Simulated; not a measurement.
## Se on Al(100), ontop start, 2x2 cell: work function, bands and core levels

Wanted: core-level shifts and unfolded surface bands for Se on Al(100), ontop start, 2x2 cell.

Main program and level: unnamed code; DFT, PBE, plane-wave PAW, default files, scalar-relativistic.

## Step 1: Starting point

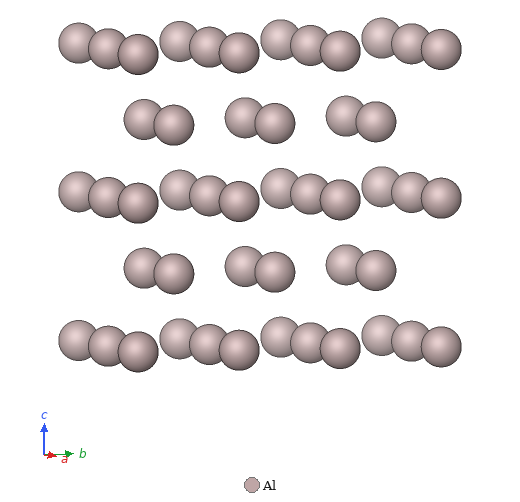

The cell as given, from the side, with the c axis up (aluminium light grey). 2×3×1 cells are drawn. Some periodic images of atoms are drawn too.

The cell holds 5 atoms: 5 Al. Its edges and angles: a = 2.857 Å, b = 2.857 Å, c = 23.080 Å, α = 90.0°, β = 90.0°, γ = 90.0°. It derives from Al. Vacuum lies along c.

## Step 2: The clean face

The clean face is the reference for what the added atoms change.

The input, input.yaml:

```yaml
crystal:
  lattice:
    - [2.856711396, 0.0, 0.0]
    - [0.0, 2.856711396, 0.0]
    - [0.0, 0.0, 23.08]
  atoms:
    - { symbol: Al, position: [0.0, 0.0, 0.675043328] }
    - { symbol: Al, position: [0.5, 0.5, 0.587521664] }
    - { symbol: Al, position: [0.0, 0.0, 0.5] }
    - { symbol: Al, position: [0.5, 0.5, 0.412478336] }
    - { symbol: Al, position: [0.0, 0.0, 0.324956672] }
kpoints:
  mp_grid: { grid: [14, 14, 1] }
scf:
  occupations: { method: fermi_dirac, width: 0.05 }
  n_extra_bands: 12
hamiltonian:
  xc: pbe
  pseudopotentials: { kind: paw }
output:
  forces: true
  write_potential: true
  volumetric_format: []
  dos:
    projected: true
    de: 0.05
    e_range: [-30, 12]
    method: { smearing: { sigma: 0.1, scheme: gaussian } }
efield:
  axis: 3
  dipole_correction: true
relax:
  f_tol: 0.03
  max_steps: 50
  constraints: [{ sites: [2, 3, 4] }]
```

Run with:

```bash
$ dft run input.yaml --threads 4 --pin off --max-ram 12288MiB --backend cpu --events-out ev --progress --plain --runs-dir out
```

Numbers of over 12 decimals in the logs are rounded to 6 here.

The program printed:

```text
scf.n_extra_bands = 12 over 8 filled bands (N_el = 15.0): the run solves 20 bands
Engine: dft, aarch64-unknown-linux-gnu
Pseudopotentials: kind: paw
Pseudopotential: Al, paw, valence charge 3, recommended cutoff 420 eV (normal), Al.paw
Functional definition: PBE
  parameter kappa = 0.804
  parameter beta = 0.066725
  exchange = pbe_x(kappa = kappa, mu = beta*pi^2/3)
  correlation = pbe_c(beta = beta)
Crystal: 5 atoms, lattice volume = 188.351 Å³
Basis set: ecut = 420 eV, 3697 PW (Γ), exchange–correlation on 40×40×320 points (8 copies of the dense FFT grid, shifted against one another)
Bands: 20, of which v1, the nominal top of the filled ones, is band 8 counted from 1 (7 counted from 0)
Symmetry: 8 space group operations
k-points: 36 of 196
Non-local potential: Al, projectors of the file, l = 0: 2, l = 1: 2, l = 2: 1
PAW form: soft (Blöchl's): semilocal exchange-correlation on the pseudo side does not see the compensation charge
PAW one-centre angular grid: Al, 110 points (default); XC on 64 Gauss nodes
Initial density: superposition of atomic densities (neutral atoms: chi_scale 0, normalization atom), corrected by the library's trained network
Initial wavefunctions: pseudopotential atomic-orbital guess
Functional: x = pbe(κ = 0.804, μ = 0.219515), c = pbe(β = 0.066725)
SCF iter   1: F=—  HF=-2686.563468 eV  |F-HF|=—  |Δ(HF+E_count)|=         —  Δρ=1.00e-3  dr2=5.78e-3  ethr=1.77e-3  p=-0.000 e·Å  D=-1.46e-14 V/Å  ΔV_dip=0.00 eV  dr2_dipole=6.12e-7  V_vac-E_F(+/−)=4.17/4.17 eV  ⟨swp⟩=9.0  Hψ=5499  notcnv=0  defer=48
efield: sawtooth ramp at fractional position 0.9500 (placed from the atoms, in the widest stretch of the axis that holds none; the zero of the levels goes with the place), width 0.1000; the density the first Hamiltonian is built on has a dipole p = -0.000 e·Å; the dipole correction subtracts the counter field D = -1.46e-14 V/Å, which shifts the + side's vacuum level by +0.00 eV against the − side's; the planar-averaged density in the ramp window peaks in size at 1.2e-4 e/Å³
preconditioner: auto → LDOS  [metal: Δε(μ)=0.010 eV  Ē_g=8.641 eV  σ=0.050 eV  W_gap=0.05  n_scr=12 (ndim 8)  ℏωp=10.5 eV  f_vac=0.443  D(μ)=3.04/eV (n_scr^D=12)  β→1.0]
SCF iter   2: F=—  HF=-2686.563273 eV  |F-HF|=—  |Δ(HF+E_count)|=   1.95e-4  Δρ=3.86e-4  dr2=6.46e-4  ethr=3.85e-5  p=-0.000 e·Å  D=-7.08e-7 V/Å  ΔV_dip=0.00 eV  dr2_dipole=4.81e-7  V_vac-E_F(+/−)=4.29/4.29 eV  ⟨swp⟩=2.9  Hψ=1506  notcnv=0  defer=140
SCF iter   3: F=—  HF=-2686.563384 eV  |F-HF|=—  |Δ(HF+E_count)|=   1.11e-4  Δρ=1.05e-4  dr2=1.30e-4  ethr=4.31e-6  p=-0.000 e·Å  D=-2.58e-6 V/Å  ΔV_dip=0.00 eV  dr2_dipole=2.83e-8  V_vac-E_F(+/−)=4.29/4.29 eV  ⟨swp⟩=2.5  Hψ=892  notcnv=0  defer=140
iter 4 did not close the SCF: its close was put off for the readings that it lacked (scf_convergence_deferred on its scf_iter line)
SCF iter   4: F=-2686.563384 eV  HF=-2686.563380 eV  |F-HF|=4.02e-6  |Δ(HF+E_count)|=   3.75e-6  Δρ=3.29e-5  dr2=3.48e-6  ethr=8.69e-7  p=0.000 e·Å  D=7.74e-7 V/Å  ΔV_dip=-0.00 eV  dr2_dipole=1.32e-9  V_vac-E_F(+/−)=4.28/4.28 eV  ⟨swp⟩=2.3  Hψ=771  notcnv=0  defer=139
iter 5 did not close the SCF: its close was put off for the readings that it lacked (scf_convergence_deferred on its scf_iter line)
SCF iter   5: F=-2686.563385 eV  HF=-2686.563385 eV  |F-HF|=2.34e-7  |Δ(HF+E_count)|=   4.92e-6  Δρ=6.50e-6  dr2=1.37e-7  ethr=2.32e-8  p=0.000 e·Å  D=6.46e-8 V/Å  ΔV_dip=-0.00 eV  dr2_dipole=1.14e-10  V_vac-E_F(+/−)=4.28/4.28 eV  ⟨swp⟩=2.5  Hψ=993  notcnv=0  defer=139
SCF iter   6: F=-2686.563385 eV  HF=-2686.563385 eV  |F-HF|=5.95e-9  |Δ(HF+E_count)|=   2.63e-7  Δρ=1.50e-6  dr2=1.34e-8  ethr=9.15e-10  p=0.000 e·Å  D=3.14e-7 V/Å  ΔV_dip=-0.00 eV  dr2_dipole=5.69e-11  V_vac-E_F(+/−)=4.28/4.28 eV  ⟨swp⟩=13.4  Hψ=5200  notcnv=0
SCF 1 converged in 6 iterations: F = -2686.563385 eV  dr2 = 1.34e-8
  greatest PAW one-centre occupation: 0.476 electrons in one spin orbital (limit 2), on the Al atom at site 4 (counted from 0), in its partial waves of l = 0
relax step   1: F+E_penalty+E_count = -2686.56338523 eV  Δ(F+E_penalty+E_count) = +0.000e0 eV  max|allowed force component| = 7.741e-2 eV/Å  Δτ_max = 0.0000 Å  (6 SCF iters, dr2 threshold 2.25e-5 eV, accepted)
Initial density: handed on by an earlier stage of this run
Initial wavefunctions: those handed on with the density
iter 1 solved again at ethr=1.84e-4 eV; its pass at ethr=3.10e-3 eV (dr2=2.76e-2 eV) is discarded
SCF iter   1: F=—  HF=-2686.567429 eV  |F-HF|=—  |Δ(HF+E_count)|=         —  Δρ=9.74e-4  dr2=2.57e-2  ethr=1.84e-4  p=0.000 e·Å  D=3.10e-7 V/Å  ΔV_dip=-0.00 eV  dr2_dipole=6.62e-5  V_vac-E_F(+/−)=4.27/4.27 eV  ⟨swp⟩=2.0  Hψ=3077  notcnv=0  defer=165
efield: sawtooth ramp at fractional position 0.9500 (handed on by an earlier solve), width 0.1000; the density the first Hamiltonian is built on has a dipole p = 0.000 e·Å; the dipole correction subtracts the counter field D = 3.10e-7 V/Å, which shifts the + side's vacuum level by -0.00 eV against the − side's; the planar-averaged density in the ramp window peaks in size at 1.2e-6 e/Å³
preconditioner: auto → LDOS  [metal: Δε(μ)=0.017 eV  Ē_g=8.573 eV  σ=0.050 eV  W_gap=0.08  n_scr=12 (ndim 8)  ℏωp=10.5 eV  f_vac=0.437  D(μ)=3.34/eV (n_scr^D=12)  β→1.0]
SCF iter   2: F=—  HF=-2686.565454 eV  |F-HF|=—  |Δ(HF+E_count)|=   1.98e-3  Δρ=3.57e-4  dr2=1.93e-3  ethr=1.71e-4  p=0.000 e·Å  D=4.79e-4 V/Å  ΔV_dip=-0.01 eV  dr2_dipole=1.66e-4  V_vac-E_F(+/−)=4.28/4.29 eV  ⟨swp⟩=1.7  Hψ=616  notcnv=0  defer=165
SCF iter   3: F=—  HF=-2686.565228 eV  |F-HF|=—  |Δ(HF+E_count)|=   2.25e-4  Δρ=1.48e-4  dr2=2.77e-4  ethr=1.29e-5  p=0.001 e·Å  D=7.01e-4 V/Å  ΔV_dip=-0.02 eV  dr2_dipole=1.55e-5  V_vac-E_F(+/−)=4.27/4.29 eV  ⟨swp⟩=2.0  Hψ=888  notcnv=0  defer=165
SCF iter   4: F=—  HF=-2686.565211 eV  |F-HF|=—  |Δ(HF+E_count)|=   1.75e-5  Δρ=2.12e-5  dr2=3.01e-6  ethr=1.85e-6  p=0.001 e·Å  D=6.05e-4 V/Å  ΔV_dip=-0.01 eV  dr2_dipole=4.41e-8  V_vac-E_F(+/−)=4.27/4.29 eV  ⟨swp⟩=1.6  Hψ=613  notcnv=0  defer=165
SCF iter   5: F=—  HF=-2686.565542 eV  |F-HF|=—  |Δ(HF+E_count)|=   3.31e-4  Δρ=7.79e-6  dr2=4.04e-7  ethr=2.01e-8  p=0.001 e·Å  D=6.04e-4 V/Å  ΔV_dip=-0.01 eV  dr2_dipole=4.14e-8  V_vac-E_F(+/−)=4.27/4.29 eV  ⟨swp⟩=2.1  Hψ=932  notcnv=0  defer=165
SCF iter   6: F=-2686.565542 eV  HF=-2686.565542 eV  |F-HF|=7.24e-9  |Δ(HF+E_count)|=   1.49e-8  Δρ=1.95e-6  dr2=2.69e-8  ethr=6.67e-10  p=0.001 e·Å  D=6.12e-4 V/Å  ΔV_dip=-0.01 eV  dr2_dipole=1.06e-8  V_vac-E_F(+/−)=4.27/4.29 eV  ⟨swp⟩=15.1  Hψ=4861  notcnv=0
SCF 2 converged in 6 iterations: F = -2686.565542 eV  dr2 = 2.69e-8
  greatest PAW one-centre occupation: 0.477 electrons in one spin orbital (limit 2), on the Al atom at site 0 (counted from 0), in its partial waves of l = 0
relax step   2: F+E_penalty+E_count = -2686.56554158 eV  Δ(F+E_penalty+E_count) = -2.156e-3 eV  max|allowed force component| = 2.182e-2 eV/Å  Δτ_max = 0.0635 Å  (6 SCF iters, accepted)
NSCF: frozen V_eff on 36 k-points
the band table was solved once a step of the walk had ended and its energy, with any forces and stress, was formed, with the checks that follow a solve (6160 applications of the Hamiltonian). They found nothing against the state; the energy, forces and stress were not computed again (output.eigenvalues in the input reference)
WARN: The input density's exchange-correlation potential varies sharply where the density is thin. Do not read a vacuum level from v_tot or v_xc, or from such a field of the output density. On a cell that repeats whose density bears no net charge and no dipole along the vacuum's axis use v_es (v_loc + v_h of the components); under efield.dipole_correction with no amplitude use v_es + v_field, which holds any external [...]
SCF converged after 6 iterations
Free energy (F): -2686.565542 eV
Harris-Foulkes:  -2686.565542 eV  (|F-HF|=7.24e-9)
Internal energy: -2686.540505 eV  (E = F + TS)
E sigma→0 (E₀):  -2686.553023 eV
Entropy (-TS):   -0.025036 eV (-5.007 meV/atom)
Fermi energy:    1.121737 eV
Dipole field:    D = 0.000755 V/Å  (p = 0.000786 e·Å, saw-weighted, corrected)
Work function:   Φ+ = 4.2723 eV   Φ− = 4.2897 eV
Levels:          The Fermi level and band energies are counted from a zero that moves with the ramp; work functions are not
--- Per-component energies (eV) ---
  E_band       = -44.783108
  E_kinetic    = 108.490489
  E_local      = -2947.065158  (includes V_loc(G=0)·N_el)
  E_nonlocal   = 52.319272
  E_hartree    = 1450.174429
  E_xc         = -195.653782
  E_vxc        = -140.717444  (∫ρ·V_xc dr)
  E_paw        = -2336.479909  (= ΣΔE_a)
  E_vpaw       = -18.155421  (= ΣTr[D̂ρ^β])
  E_aug_tail   = -0.000011  (compensation charges beyond the density's cutoff)
  E_efield     = 0.000000  (sawtooth field / dipole correction)
  E_vefield    = -0.000208  (∫n·V_field dr)
  E_ewald      = 1181.674165
  E_smearing   = -0.025036  (= −TS)
  E_closure    = -0.000000  (closes the sum)
  Σ components = -2686.565542   (vs F -2686.565542, Δ=0.00e0)
--- Forces (eV/Å), atoms counted from 1 ---
  atom   1  Al    -0.00000000     0.00000000    -0.01418725
  atom   2  Al     0.00000000    -0.00000000     0.02182270
  atom   3  Al     0.00000000     0.00000000     0.08292747
  atom   4  Al    -0.00000000    -0.00000000    -0.00649635
  atom   5  Al    -0.00000000    -0.00000000    -0.08409900
  max |Σ_I F_I| component: 3.24e-5 eV/Å
--- Band table (eV; the first three rows and the last of 36) ---
  k-point 0: bands = [... 4 lower, -2.8504, -0.9852, 2.0760, 4.1664, 5.0401, 6.1710, 6.3111, 6.7111, ... 8 higher]
  k-point 1: bands = [... 4 lower, -2.7607, -0.8995, 2.1603, 4.2520, 5.0173, 5.1425, 5.8641, 6.2814, ... 8 higher]
  k-point 2: bands = [... 4 lower, -2.4922, -0.6429, 2.3760, 3.0957, 3.8695, 4.5609, 5.2711, 5.4119, ... 8 higher]
  k-point 35: bands = [... 4 lower, -0.1533, -0.0682, 0.6085, 0.7750, 0.7750, 1.0606, 2.1221, 2.4564, ... 8 higher]
--- Relaxed structure (2 steps of the walk, 2 accepted, 0 SCFs on fresh bases) ---
  F+E_penalty+E_count = -2686.56554158 eV   max|allowed force component| = 2.182e-2 eV/Å
  atoms:
    - { symbol: Al, position: [4.3180437505245866e-18, 0.0, 0.677794] }
    - { symbol: Al, position: [0.5, 0.5, 0.588761] }
    - { symbol: Al, position: [0.0, 0.0, 0.500000] }
    - { symbol: Al, position: [0.5, 0.5, 0.412478] }
    - { symbol: Al, position: [0.0, 0.0, 0.324957] }
```

Elapsed: 7 s, on 4 threads of Arm Neoverse V1, shared host; peak memory 0.47 GiB; 26 s of CPU time.

Step by step:

```csv
step,energy less that of the first step (eV),largest force component (eV/Å)
1,0.0000,0.0774
2,-0.0022,0.0218
```

Forces are held to the 8 operations that the run works with; a distortion that breaks them can't arise in this run.

The atoms that moved most (Å):

```csv
atom,dx,dy,dz,length
Al1,0.000,0.000,0.063,0.063
Al2,0.000,0.000,0.029,0.029
```

Final coordinates:

```cif
data_structure
_symmetry_space_group_name_H-M 'P 1'
_symmetry_Int_Tables_number 1
_cell_length_a 2.8567
_cell_length_b 2.8567
_cell_length_c 23.0800
_cell_angle_alpha 90.000
_cell_angle_beta 90.000
_cell_angle_gamma 90.000
_cell_volume 188.35
loop_
_atom_site_label
_atom_site_type_symbol
_atom_site_fract_x
_atom_site_fract_y
_atom_site_fract_z
_atom_site_occupancy
Al1 Al 0.00000 0.00000 0.67779 1
Al2 Al 0.50000 0.50000 0.58876 1
Al3 Al 0.00000 0.00000 0.50000 1
Al4 Al 0.50000 0.50000 0.41248 1
Al5 Al 0.00000 0.00000 0.32496 1
```

Numbers from this step:

```
free energy                                    : -2686.5655 eV
energy at zero smearing                        : -2686.5530 eV
smearing term TS                               : 0.02504 eV
Fermi energy                                   : 1.122 eV
symmetry operations                            : 8
zero of energy                                 : Fermi level
share of occupied states in no projected shell : 0.015 of the occupied states in the window
DOS at the Fermi level                         : 3.269 states/eV/cell
work function, upper face                      : 4.274 eV
work function, lower face                      : 4.288 eV
```

The DOS has structure finer than the step of the table below, so its rows give means over 1 eV, whole bins alone (the curve runs from -12.5 to 4.92 eV). Peaks (eV: height): total -1.8: 3.60, 0.0: 3.45, 2.4: 3.85, 3.2: 3.21, 3.8: 3.32, 4.2: 4.66, 4.8: 4.39; Al 3p -1.8: 2.47, 0.0: 2.52, 2.4: 2.37, 3.0: 2.08, 3.8: 2.12, 4.2: 2.83, 4.8: 2.52; Al 3s -6.1: 0.817, -3.2: 0.902, -1.8: 1.06, 0.8: 1.02, 2.4: 1.07, 3.2: 0.856, 4.2: 0.879.

The DOS by E, zero at the Fermi level; means over each step; values in states/eV/cell:

```csv
E (eV),total,Al 3p,Al 3s
-11,0.0863,0.0206,0.0656
-10,0.460,0.218,0.241
-9,0.668,0.393,0.274
-8,1.04,0.651,0.382
-7,1.08,0.701,0.373
-6,1.35,0.870,0.472
-5,1.53,0.993,0.524
-4,1.60,1.00,0.570
-3,1.89,1.25,0.611
-2,2.09,1.46,0.589
-1,2.16,1.52,0.586
0,2.06,1.48,0.492
1,2.47,1.64,0.669
2,2.57,1.69,0.642
3,2.56,1.63,0.598
4,3.34,2.00,0.595
```

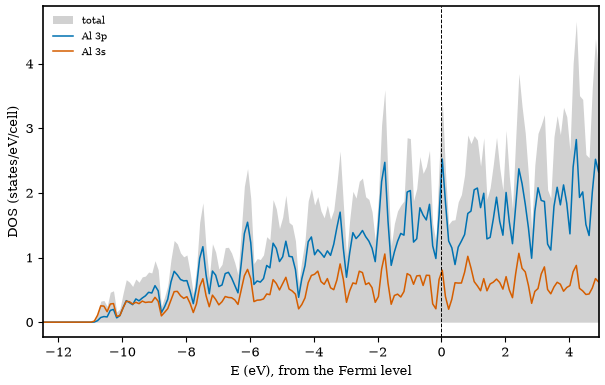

DOS, plotted against E.

This run's widths, added to any smearing of the DOS itself: Gaussian 0.6 eV, Lorentzian 0.05 eV plus 0.08 an eV of depth. The intensity by binding energy, zero at the Fermi level; values in % of the maximum within 13 eV:

```csv
binding energy (eV),21.2 eV,100 eV,900 eV,1486.7 eV,8047.8 eV
0,46.9,47.9,46.1,45.5,44.5
2,92.5,91.7,92.4,92.3,92.1
4,79.6,72.5,83.2,85.3,88.9
6,64.1,57.7,67.0,68.6,71.3
8,45.1,39.3,47.9,49.5,52.0
10,23.8,18.3,26.8,28.6,31.5
12,-,2.31,3.29,3.50,3.85
```

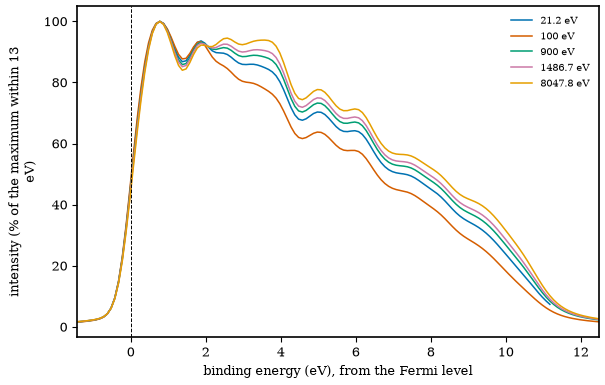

Intensity, plotted against binding energy.

The planar mean, electrostatic potential oscillates, so the rows of the table below give means over windows of 2.02 Å about each position, cut where the curve ends. Its maxima inside the range that stand out by 2 % of the span (Å: eV): 8.5: -2.07, 10.5: -2.07, 12.5: -1.86, 14.6: -1.86. Its minima: 7.5: -5.87, 9.5: -6.07, 11.5: -6.08, 13.6: -6.05, 15.6: -5.87.

From the Fermi level. Planar mean, electrostatic potential against z; means over each step:

```csv
z (Å),"planar mean, electrostatic potential (eV)"
1.01,4.29
3.03,4.29
5.05,4.03
7.07,-3.08
9.09,-4.63
11.11,-4.64
13.13,-4.53
15.15,-4.38
17.17,2.00
19.19,4.26
21.21,4.27
```

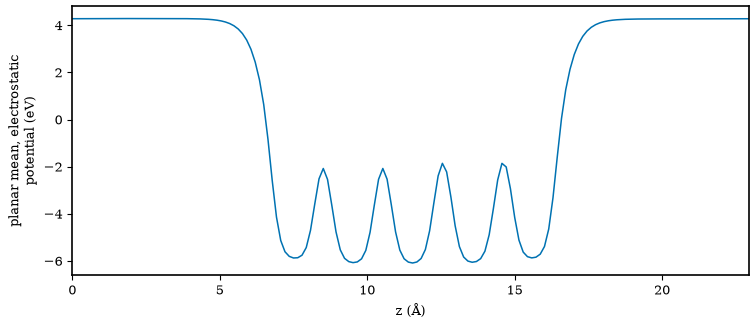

Planar mean, electrostatic potential, plotted against z.

Recipe: projected DOS times atomic cross section and asymmetry factor (unpolarised light, 90° from the beam), occupied states only, Fermi edge at 300 K, a Lorentzian width of 0.05 eV growing by 0.08 eV per eV of binding energy, and a resolution of 0.6 eV. Each atom is damped by exp[−depth/(λ cos θ)], θ = 45° from the normal, λ from the universal curve. Curves are cut 10 eV under the photon energy, above any shell that the free atom's threshold puts out of reach, or at the lower edge of the window: 11.2 eV at 21.2 eV, 12.5 eV at 100 eV, 12.5 eV at 900 eV, 12.5 eV at 1486.7 eV and 12.5 eV at 8047.8 eV. Matrix elements of the solid and inelastic losses aren't modelled, nor non-dipole terms, which matter above 3 keV.

How the area divides among the shells (%):

```csv
shell,21.2 eV,100 eV,900 eV,1486.7 eV,8047.8 eV
Al 3s,64.1,42.5,76.6,84.3,96.8
Al 3p,35.9,57.5,23.4,15.7,3.2
```

Cross sections used, in Mb an electron:

```csv
shell,21.2 eV,100 eV,900 eV,1486.7 eV,8047.8 eV
Al 3s,0.15,0.053,0.0011,3.5e-4,4.3e-6
Al 3p,0.070,0.040,1.9e-4,4.0e-5,1.0e-7
```

At the Fermi level the DOS is 3.27 states/eV a cell, and on the broadened curves Al 3p holds 72 % of the total there.

(Part 1 of 5 ends here.)

[Logs are printed without paths, hosts, clocks, repeated set-up lines and the standing remarks that a program may print on its own settings, such as how far it seeks lower states.]

[Hosts, paths, dates, database ids (printed as entryN), source tags and the programs' standing remarks are cut or masked in the printed files.]

[Maps of the electrostatic potential energy from the program leave out the sawtooth potential of an applied field or a dipole correction, so their vacuum need not be flat; work functions include it.]
